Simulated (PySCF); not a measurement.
## Electronic structure of C5H9FO (SMILES FCOCC1CC1) in real space

```xyz
16

F     1.9279   -0.3724    1.6355
C     2.4132    0.0188    0.4021
O     1.5171    0.7588   -0.3019
C     0.4268    0.0406   -0.8787
C    -0.6429   -0.3376    0.1183
C    -2.0705   -0.3987   -0.3364
C    -1.6209    0.7076    0.5653
H     2.6983   -0.9187   -0.1079
H     3.2878    0.6478    0.6029
H     0.0166    0.7217   -1.6277
H     0.8159   -0.8564   -1.3843
H    -0.3259   -1.0645    0.8548
H    -2.7009   -1.1735    0.0718
H    -2.2852   -0.1623   -1.3677
H    -1.5203    1.6976    0.1481
H    -1.9445    0.7001    1.5943
```

Geometry: GFN2-xTB, NEB image 0 of 0 to 8.

Method: PySCF, PBE0/pcSseg-1, SCF density, gas phase, non-relativistic.

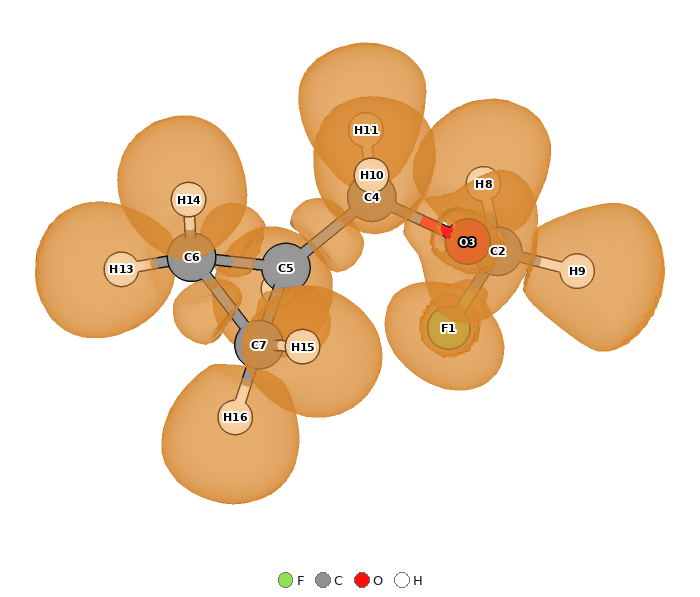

Figure 1. Isosurface of the electron localisation function at 0.75 (orange), seen at a tilt. Only the valence region is drawn (cores and ρ < 0.01 e/Å³ removed).

**What do the ELF domains correspond to?**

The surface consists of four regions between bonded C–C atoms (shared pairs), nine regions around hydrogen nuclei, one region on F in which the atom's valence shell and bonds are merged and one region on O in which the atom's valence shell and bonds are merged.


C–O (1.36 Å): the ELF peaks at about 0.90 between the atoms: a shared but strongly polarised pair. C–F (1.38 Å): the ELF peaks at about 0.85 between the atoms; a shared but strongly polarised pair.

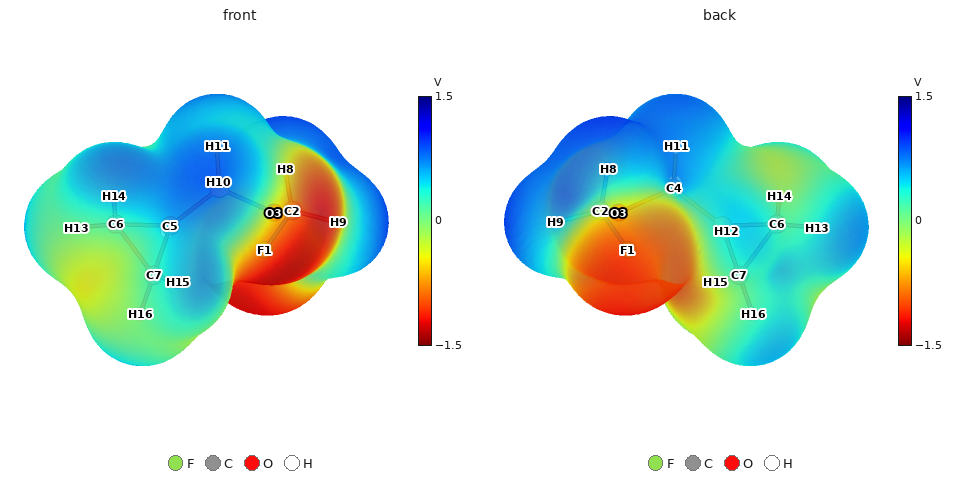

Figure 2. The molecular electrostatic potential painted on the density surface at 0.002 e/bohr³, seen from the front and from behind; the colour scale runs from red (negative) to blue (positive).

**Where is the surface potential most negative and most positive?**

The most negative region (about −1.3 V, or −30 kcal/mol for a unit charge) lies over O3, the most positive (about +0.9 V, or +21 kcal/mol for a unit charge) over H8, H9 and H10. O3 is a likely acceptor of a hydrogen bond.

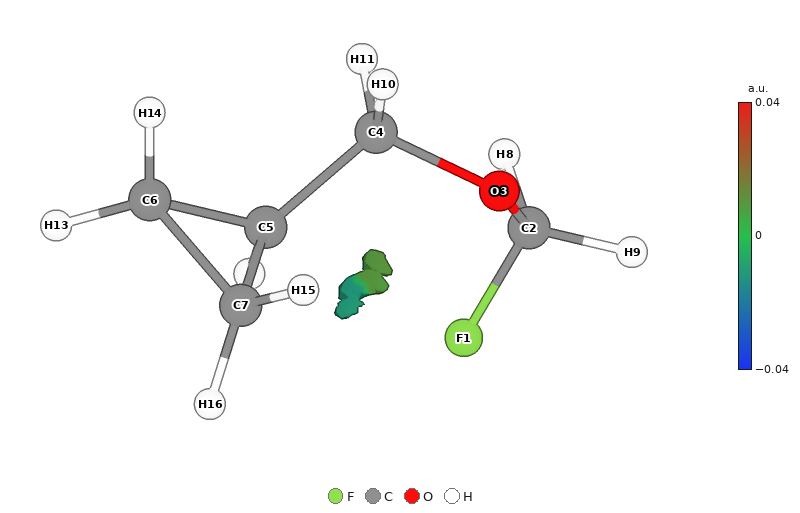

Figure 3. Non-covalent interaction (NCI) plot: the surface where the reduced density gradient is 0.4, for densities under 0.05 a.u., coloured by sign(λ₂)ρ; seen at a tilt.

**Identify the weak interactions.**

Between H12 and C5 on one side and F1 on the other: a weak contact, attractive (blue-green) on one side and crowded (olive to red) on the other.

The PBE0/pcSseg-1 NMR shielding run behind this (16 atoms in its input) took 23 s on one thread of Arm Neoverse V1, with a peak memory of 0.74 GiB. The host was shared with other jobs, which can slow a run.
